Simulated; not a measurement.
# Frequency calculation of PO

PO (Phosphorus monoxide), multiplicity 2, SMILES O=[P], computed with PBE/def2-SVP, UKS.

The geometry was optimised with PBE/def2-SVP. Figures and captions count atoms from 1; the log counts them from 0 in places.

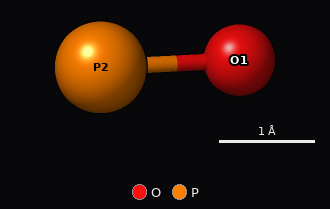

The input geometry (ball-and-stick view, seen at a tilt; atoms are numbered from 1 in the order of the input). Bond lengths as drawn: O–P 1.52 Å.

Input file:
```yaml
basis:
  gaussian: {orbitals: def2-SVP}
crystal:
  periodic: [false, false, false]
  atoms:
    - {symbol: O, position_ang: [-0.000000, -0.000000, -0.030922]}
    - {symbol: P, position_ang: [0.000000, 0.000000, 1.486012]}
magnetization: {spin_polarized: true, initial_magnetization: 1}
hamiltonian: {xc: {name: PBE}}
phonons: {temperatures: {t_min: 298.15, t_max: 298.15, t_step: 1}}
```

Hardware: 1 thread of Arm Neoverse V1, 24 GiB of memory available, shared host.

Launch command:
```bash
dft run in.yaml --threads 1 --pin off --max-ram 3480MiB --events-out events.jsonl --progress --plain --runs-dir runs
```

Output:
```
Functional definition: PBE
  name "PBE"
  parameter kappa = 0.804
  parameter beta = 0.06672455060314922
  exchange = pbe_x(kappa = kappa, mu = beta*pi^2/3)
  correlation = pbe_c(beta = beta)
350 factors; their error is unknown
mean field evaluation 1: about -11316.3810 eV, gradient 4.2e1 eV
mean field evaluation 2: about -11228.2031 eV, gradient 1.2e2 eV
mean field evaluation 4: about -11323.2742 eV, gradient 8.1e0 eV
mean field evaluation 8: about -11323.6132 eV, gradient 2.1e-2 eV
mean field evaluation 16: about -11323.6035 eV, gradient 2.9e-5 eV
mean field -11323.60347588 eV, -416.1347523244 hartree, gradient 2.9e-5 eV, S^2 0.751823; 1 other end points of the search recorded, 0 dependent functions left out
the calculation of the forces begins
reference -11323.60349207 eV, -416.1347529196 hartree; 12, 11 occupied and 20, 21 virtual orbitals, 350 factors
these checks for a lower state are left out or cut short: stability, starts, cluster_reference, orbital_swaps, neighbouring_geometries, increment
350 factors; their error is unknown
mean field evaluation 32: about -11323.6035 eV, gradient 1.8e-7 eV
mean field -11323.60347588 eV, -416.1347523244 hartree, gradient 1.8e-7 eV, S^2 0.751823; 0 other end points of the search recorded, 0 dependent functions left out
the calculation of the forces begins
reference -11323.60349207 eV, -416.1347529196 hartree; 12, 11 occupied and 20, 21 virtual orbitals, 350 factors
these checks for a lower state are left out or cut short: stability, starts, cluster_reference, orbital_swaps, neighbouring_geometries, increment
350 factors; their error is unknown
mean field -11323.60347588 eV, -416.1347523244 hartree, gradient 1.8e-7 eV, S^2 0.751823; 0 other end points of the search recorded, 0 dependent functions left out
the calculation of the forces begins
reference -11323.60349207 eV, -416.1347529196 hartree; 12, 11 occupied and 20, 21 virtual orbitals, 350 factors
these checks for a lower state are left out or cut short: stability, starts, cluster_reference, orbital_swaps, neighbouring_geometries, increment
350 factors; their error is unknown
mean field -11323.60347588 eV, -416.1347523244 hartree, gradient 3.2e-7 eV, S^2 0.751823; 0 other end points of the search recorded, 0 dependent functions left out
the calculation of the forces begins
reference -11323.60349207 eV, -416.1347529196 hartree; 12, 11 occupied and 20, 21 virtual orbitals, 350 factors
these checks for a lower state are left out or cut short: stability, starts, cluster_reference, orbital_swaps, neighbouring_geometries, increment
350 factors; their error is unknown
mean field -11323.60347588 eV, -416.1347523244 hartree, gradient 3.2e-7 eV, S^2 0.751823; 0 other end points of the search recorded, 0 dependent functions left out
the calculation of the forces begins
reference -11323.60349207 eV, -416.1347529196 hartree; 12, 11 occupied and 20, 21 virtual orbitals, 350 factors
these checks for a lower state are left out or cut short: stability, starts, cluster_reference, orbital_swaps, neighbouring_geometries, increment
350 factors; their error is unknown
mean field -11323.60330510 eV, -416.1347460485 hartree, gradient 1.7e-6 eV, S^2 0.751822; 0 other end points of the search recorded, 0 dependent functions left out
the calculation of the forces begins
reference -11323.60332130 eV, -416.1347466439 hartree; 12, 11 occupied and 20, 21 virtual orbitals, 350 factors
these checks for a lower state are left out or cut short: stability, starts, cluster_reference, orbital_swaps, neighbouring_geometries, increment
350 factors; their error is unknown
mean field evaluation 64: about -11323.6033 eV, gradient 5.9e-5 eV
mean field -11323.60330844 eV, -416.1347461710 hartree, gradient 1.8e-6 eV, S^2 0.751825; 0 other end points of the search recorded, 0 dependent functions left out
the calculation of the forces begins
reference -11323.60332463 eV, -416.1347467661 hartree; 12, 11 occupied and 20, 21 virtual orbitals, 350 factors
these checks for a lower state are left out or cut short: stability, starts, cluster_reference, orbital_swaps, neighbouring_geometries, increment
350 factors; their error is unknown
mean field -11323.60347588 eV, -416.1347523244 hartree, gradient 1.8e-7 eV, S^2 0.751823; 0 other end points of the search recorded, 0 dependent functions left out
the calculation of the forces begins
reference -11323.60349207 eV, -416.1347529196 hartree; 12, 11 occupied and 20, 21 virtual orbitals, 350 factors
these checks for a lower state are left out or cut short: stability, starts, cluster_reference, orbital_swaps, neighbouring_geometries, increment
350 factors; their error is unknown
mean field -11323.60347588 eV, -416.1347523244 hartree, gradient 1.8e-7 eV, S^2 0.751823; 0 other end points of the search recorded, 0 dependent functions left out
the calculation of the forces begins
reference -11323.60349207 eV, -416.1347529196 hartree; 12, 11 occupied and 20, 21 virtual orbitals, 350 factors
these checks for a lower state are left out or cut short: stability, starts, cluster_reference, orbital_swaps, neighbouring_geometries, increment
350 factors; their error is unknown
mean field -11323.60347588 eV, -416.1347523244 hartree, gradient 3.2e-7 eV, S^2 0.751823; 0 other end points of the search recorded, 0 dependent functions left out
the calculation of the forces begins
reference -11323.60349207 eV, -416.1347529196 hartree; 12, 11 occupied and 20, 21 virtual orbitals, 350 factors
these checks for a lower state are left out or cut short: stability, starts, cluster_reference, orbital_swaps, neighbouring_geometries, increment
350 factors; their error is unknown
mean field -11323.60347588 eV, -416.1347523244 hartree, gradient 3.2e-7 eV, S^2 0.751823; 0 other end points of the search recorded, 0 dependent functions left out
the calculation of the forces begins
reference -11323.60349207 eV, -416.1347529196 hartree; 12, 11 occupied and 20, 21 virtual orbitals, 350 factors
these checks for a lower state are left out or cut short: stability, starts, cluster_reference, orbital_swaps, neighbouring_geometries, increment
350 factors; their error is unknown
mean field evaluation 96: about -11323.6115 eV, gradient 1.3e-1 eV
mean field -11323.60330844 eV, -416.1347461710 hartree, gradient 1.8e-6 eV, S^2 0.751825; 0 other end points of the search recorded, 0 dependent functions left out
the calculation of the forces begins
reference -11323.60332463 eV, -416.1347467661 hartree; 12, 11 occupied and 20, 21 virtual orbitals, 350 factors
these checks for a lower state are left out or cut short: stability, starts, cluster_reference, orbital_swaps, neighbouring_geometries, increment
350 factors; their error is unknown
mean field -11323.60330510 eV, -416.1347460485 hartree, gradient 1.7e-6 eV, S^2 0.751822; 0 other end points of the search recorded, 0 dependent functions left out
the calculation of the forces begins
reference -11323.60332130 eV, -416.1347466439 hartree; 12, 11 occupied and 20, 21 virtual orbitals, 350 factors
Total energy: -11323.60349207 eV, -416.1347529196 hartree
Atom 0 at    -0.000000    -0.000000    -0.030922 Å, force     0.000000     0.000000    -0.000343 eV/Å
Atom 1 at     0.000000     0.000000     1.486012 Å, force    -0.000000    -0.000000     0.000343 eV/Å
Dipole moment:     0.000000     0.000000     0.386031 e Å
Vibrations: 1181.05 cm⁻¹, zero-point energy 0.073216 eV
```

Summary:

| quantity | value |
| --- | --- |
| outcome | converged |
| total energy | −416.134753 hartree |
| basis functions | 32 |
| largest force | 0.000 eV/Å |
| ⟨S²⟩ | 0.752 |
| zero-point energy | 0.002691 hartree |
| dipole moment | 1.85 D |
| wavenumbers, lowest and highest | 1181 cm⁻¹ |
| wall time | 4.8 s |
| peak memory | 0.084 GiB |
